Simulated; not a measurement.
Single-point calculation, with input and output: YOs2Si2

- system: YOs2Si2 (I4/mmm, 5 atoms in the cell)
- method: DFT PBEsol, scalar-relativistic, plane waves, PAW, no spin polarisation

Figures and captions count atoms from 1; the log counts them from 0 in places.

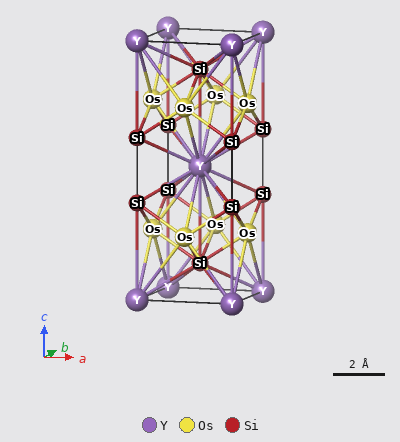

*The input geometry (ball-and-stick view of the cell 2 times as large as that of the calculation, set on its symmetry axes, seen slightly off an axis).*

Summary

```csv
quantity,value
outcome,converged
space group (tolerance 0.01 Å),I4/mmm (139)
electrons treated,51
free energy,−27543.5667 eV
Fermi energy,15.661 eV
gap on the k-point mesh,none (metallic)
pressure,0.25 GPa
largest force (length of the vector),0.524 eV/Å
hardware,"8 threads of Arm Neoverse N1, 24 GiB of memory available, shared host"
wall time,3.6 s (CPU time 22 s)
peak memory,0.58 GiB
```

Remarks

Spin–orbit coupling is left out, which matters for Os.

The input
```yaml
crystal:
  lattice:
    - [-1.992510108, 1.992510108, 5.2180091444]
    - [1.992510108, -1.992510108, 5.2180091444]
    - [1.992510108, 1.992510108, -5.2180091444]
  atoms:
    - { symbol: "Y", position: [0.0, 0.0, 0.0] }
    - { symbol: Os, position: [0.75, 0.25, 0.5] }
    - { symbol: Os, position: [0.25, 0.75, 0.5] }
    - { symbol: Si, position: [0.374, 0.374, 0.0] }
    - { symbol: Si, position: [0.626, 0.626, 0.0] }
basis:
  ecutwfc: 420
  ecutrho_ratio: 4
kpoints:
  mp_grid: { grid: [10, 10, 10] }
hamiltonian:
  xc: pbesol
scf:
  occupations: { method: gaussian, width: 0.05 }
output:
  forces: true
  stress: true
  eigenvalues: true
```

Run as:
```bash
dft run input.yaml --threads 8 --pin off --max-ram 15360MiB --backend cpu --events-out ev --progress --plain --runs-dir out
```

What the program printed
```
basis.fft_grid_basis auto: the FFT boxes are laid along the combinations [[1, 0, 1], [0, 1, 1], [0, 0, 1]] of the cell's own vectors, 3.985, 3.985 and 5.930 Å long. The dense box has 27×27×40 points. Along the cell's own vectors, as sized, it would have 40×40×40, 2.19 times as many. Of the 16 symmetry operations that the crystal satisfies within crystal.symmetry.tolerance (time reversal apart; of a slab, those that keep its plane) the dense box along the cell's own vectors carries 16, and the one as laid loses 12 of those. basis.fft_grid_basis: typed keeps the cell's own vectors: state it where this run's energies or levels are differenced outside the engine with another run's, or held beside a run that keeps those vectors.
Engine: dft, aarch64-unknown-linux-gnu
Pseudopotentials: kind: paw
Pseudopotential: Y, paw, valence charge 11, recommended cutoff 420 eV (normal), Y.paw
Pseudopotential: Os, paw, valence charge 16, recommended cutoff 420 eV (normal), Os.paw
Pseudopotential: Si, paw, valence charge 4, recommended cutoff 420 eV (normal), Si.paw
Functional definition: PBEsol
  exchange = pbesol_x
  correlation = pbesol_c
Crystal: 5 atoms, lattice volume = 82.864 Å³
Basis set: ecut = 420 eV, 1613 PW (Γ), FFT grids on a1+a3, a2+a3, a3, exchange–correlation on 54×54×80 points (8 copies of the dense FFT grid, shifted against one another)
Bands: 31, of which v1, the nominal top of the filled ones, is band 26 counted from 1 (25 counted from 0)
Symmetry: 16 space group operations
Space group: I4/mmm (ITA 139), of the structure as read, at distance tolerance 4.4e-5 Å
k-points: 102 of 1000
Non-local potential: Y, projectors of the file, l = 0: 3, l = 1: 2, l = 2: 2, l = 3: 1
Non-local potential: Os, projectors of the file, l = 0: 3, l = 1: 2, l = 2: 2, l = 3: 1
Non-local potential: Si, projectors of the file, l = 0: 2, l = 1: 2, l = 2: 2
PAW form: soft (Blöchl's): semilocal exchange-correlation on the pseudo side does not see the compensation charge
PAW frozen core: Y, regenerated for the run's functional, and the local potential with it (the file was generated under x = pbe(κ = 0.804, μ = 0.2195149727645171), c = pbe(β = 0.06672455060314922))
PAW frozen core: Os, regenerated for the run's functional, and the local potential with it (the file was generated under x = pbe(κ = 0.804, μ = 0.2195149727645171), c = pbe(β = 0.06672455060314922))
PAW frozen core: Si, regenerated for the run's functional, and the local potential with it (the file was generated under x = pbe(κ = 0.804, μ = 0.2195149727645171), c = pbe(β = 0.06672455060314922))
PAW one-centre angular grid: Y, 590 points (default); XC on 64 Gauss nodes
PAW one-centre angular grid: Os, 590 points (default); XC on 64 Gauss nodes
PAW one-centre angular grid: Si, 110 points (default); XC on 64 Gauss nodes
Initial density: superposition of atomic densities (neutral atoms: chi_scale 0, normalization atom), corrected by the library's trained network
Initial wavefunctions: pseudopotential atomic-orbital guess
Functional: x = pbesol(κ = 0.804, μ = 0.12345679012345678), c = pbesol(β = 0.046)
SCF iter   1: F=—  HF=-27543.571344 eV  |F-HF|=—  |Δ(HF+E_count)|=         —  Δρ=4.69e-3  dr2=2.69e-2  ethr=1.77e-3  ⟨swp⟩=5.9  Hψ=12932  notcnv=0
preconditioner: auto → Kerker (q_TF=auto, 2.516 Å⁻¹)  [metal: Δε(μ)=0.014 eV  Ē_g=9.600 eV  σ=0.050 eV  W_gap=0.15  n_scr=24 (ndim 8)  ℏωp=23.4 eV  f_vac=0.000  D(μ)=2.94/eV (n_scr^D=24)]
SCF iter   2: F=—  HF=-27543.568820 eV  |F-HF|=—  |Δ(HF+E_count)|=   2.52e-3  Δρ=2.66e-3  dr2=1.06e-2  ethr=5.27e-5  ⟨swp⟩=1.6  Hψ=4271  notcnv=0  defer=1
SCF iter   3: F=—  HF=-27543.566758 eV  |F-HF|=—  |Δ(HF+E_count)|=   2.06e-3  Δρ=4.08e-4  dr2=1.76e-4  ethr=2.07e-5  ⟨swp⟩=2.0  Hψ=4358  notcnv=0  defer=2
SCF iter   4: F=—  HF=-27543.566708 eV  |F-HF|=—  |Δ(HF+E_count)|=   4.97e-5  Δρ=1.07e-4  dr2=1.76e-5  ethr=3.45e-7  ⟨swp⟩=2.0  Hψ=4435  notcnv=0  defer=2
SCF iter   5: F=—  HF=-27543.566683 eV  |F-HF|=—  |Δ(HF+E_count)|=   2.46e-5  Δρ=3.63e-5  dr2=1.55e-6  ethr=3.44e-8  ⟨swp⟩=2.3  Hψ=4196  notcnv=0  defer=5
SCF iter   6: F=—  HF=-27543.566683 eV  |F-HF|=—  |Δ(HF+E_count)|=   3.39e-7  Δρ=7.80e-6  dr2=1.03e-7  ethr=3.04e-9  ⟨swp⟩=2.2  Hψ=4084  notcnv=0  defer=5
SCF iter   7: F=-27543.566683 eV  HF=-27543.566683 eV  |F-HF|=1.19e-9  |Δ(HF+E_count)|=   2.20e-8  Δρ=1.53e-6  dr2=2.49e-9  ethr=1.96e-10  ⟨swp⟩=7.6  Hψ=11844  notcnv=0
SCF 1 converged in 7 iterations: F = -27543.566683 eV  dr2 = 2.49e-9
  greatest PAW one-centre occupation: 1.000 electrons in one spin orbital (limit 2), on the Os atom at site 2 (counted from 0), in its partial waves of l = 0
```

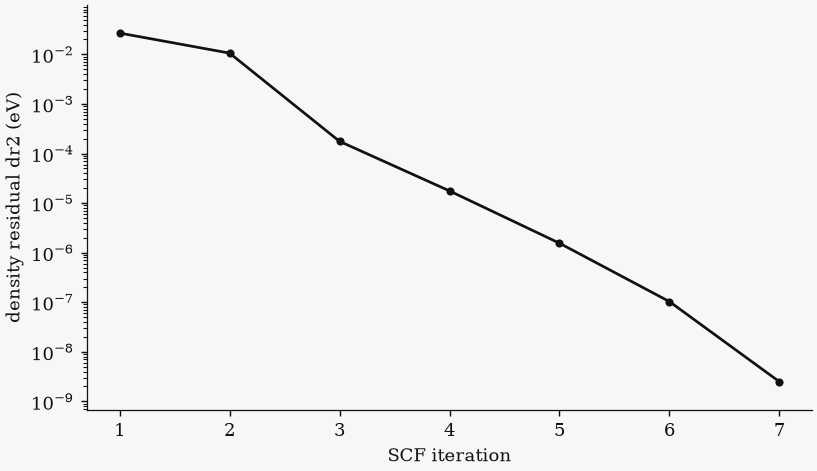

*Convergence of the self-consistent field: density residual dr2 against the SCF iteration.*

The residual falls at every step.

```
SCF converged after 7 iterations
Free energy (F): -27543.566683 eV
Harris-Foulkes:  -27543.566683 eV  (|F-HF|=1.19e-9)
Internal energy: -27543.562232 eV  (E = F + TS)
E sigma→0 (E₀):  -27543.564458 eV
Entropy (-TS):   -0.004451 eV (-0.890 meV/atom)
Fermi energy:    15.661333 eV
--- Per-component energies (eV) ---
  E_band       = -404.725310
  E_kinetic    = 1523.727435
  E_local      = -3710.982594  (includes V_loc(G=0)·N_el)
  E_nonlocal   = 105.304730
  E_hartree    = 1514.661381
  E_xc         = -817.087649
  E_vxc        = -866.597719  (∫ρ·V_xc dr)
  E_paw        = -21532.388569  (= ΣΔE_a)
  E_vpaw       = -485.498997  (= ΣTr[D̂ρ^β])
  E_aug_tail   = -0.000094  (compensation charges beyond the density's cutoff)
  E_ewald      = -4627.504632
  E_core_change = 0.707760  (= ΣΔE_core)
  E_smearing   = -0.004451  (= −TS)
  E_closure    = -0.000000  (closes the sum)
  Σ components = -27543.566683   (vs F -27543.566683, Δ=0.00e0)
--- Forces (eV/Å), atoms counted from 1 ---
  atom   1  Y      0.00000000     0.00000000    -0.00000000
  atom   2  Os     0.00000000     0.00000000     0.00000000
  atom   3  Os     0.00000000    -0.00000000     0.00000000
  atom   4  Si    -0.00000000     0.00000000     0.52372486
  atom   5  Si    -0.00000000     0.00000000    -0.52372486
  max |Σ_I F_I| component: 1.11e-16 eV/Å
--- Stress (GPa, compression-positive) ---
        5.340836      -0.000000       0.000000
       -0.000000       5.340836      -0.000000
       -0.000000       0.000000      -9.941483
  P = ⅓ Tr σ = 0.2467 GPa (2.467 kbar)
--- Band table (eV; the first three rows and the last of 102) ---
  k-point 0: bands = ["-69.8324", "-69.7924", "-29.5164", "-29.5164", "-29.2834", "-29.1969", "-29.1576", "-29.1576", "-26.5561", "-6.6042", "-6.6042", "-6.5533", "4.4076", "7.5295", "9.0816", "11.0606", "11.0964", "11.0964", "12.1948", "13.9056", "13.9056", "14.2926", "14.3643", "15.1989", "15.6200", "15.6200", "16.5993", "18.6511", "18.6656", "19.0167", "19.0167"]
  k-point 1: bands = ["-69.8304", "-69.7943", "-29.5212", "-29.4795", "-29.2791", "-29.2009", "-29.1977", "-29.1542", "-26.5548", "-6.6184", "-6.6148", "-6.5508", "4.6270", "7.6162", "9.2860", "10.7639", "11.2450", "11.3289", "12.0830", "13.1119", "14.0690", "14.4077", "14.4927", "15.1797", "15.4401", "15.5898", "16.2833", "17.3416", "18.4305", "19.3444", "19.3588"]
  k-point 2: bands = ["-69.8254", "-69.7993", "-29.5339", "-29.3822", "-29.3017", "-29.2679", "-29.2113", "-29.1451", "-26.5514", "-6.6526", "-6.6425", "-6.5444", "5.2156", "7.8264", "9.6063", "10.4847", "11.6481", "11.7969", "11.8339", "11.9819", "14.1666", "14.2156", "14.2936", "15.1405", "15.1661", "15.2467", "15.6628", "16.5835", "18.5202", "19.6294", "20.0423"]
  k-point 101: bands = ["-69.8324", "-69.7924", "-29.5164", "-29.5164", "-29.2852", "-29.1968", "-29.1576", "-29.1576", "-26.5533", "-6.6019", "-6.6019", "-6.5749", "5.3653", "6.0854", "9.4250", "10.9993", "10.9993", "11.0928", "11.7896", "12.9275", "13.5568", "13.5568", "15.4118", "16.4292", "16.4292", "16.5526", "18.2553", "18.3112", "18.6509", "19.4533", "19.5228"]
```

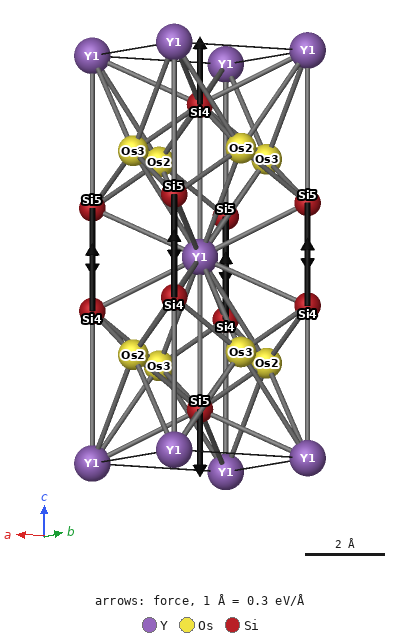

*Forces on the atoms as black arrows (ball-and-stick view of the cell 2 times as large as that of the calculation, set on its symmetry axes, seen at an oblique angle; atoms are numbered from 1 in the order of the input).*

The largest act on Si4, Si5 (0.52 eV/Å). The geometry is not a stationary point of this energy.

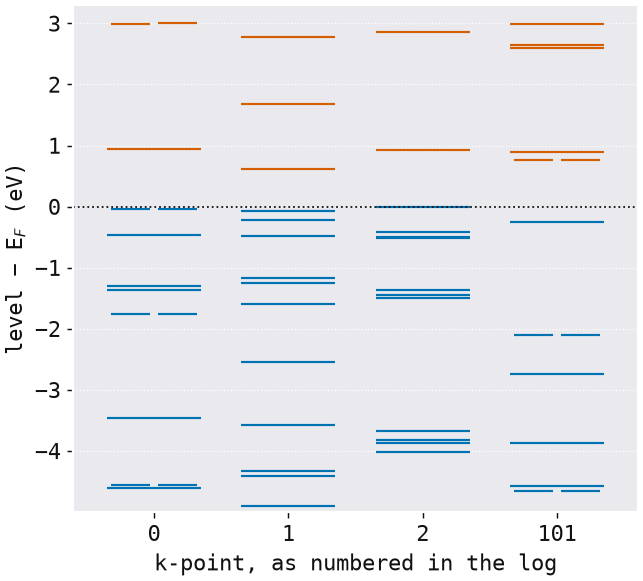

*Kohn–Sham levels near the Fermi level (dotted) at the few k-points that the log prints; levels within 0.02 eV of each other stand side by side.*

The system is metallic on the full mesh.
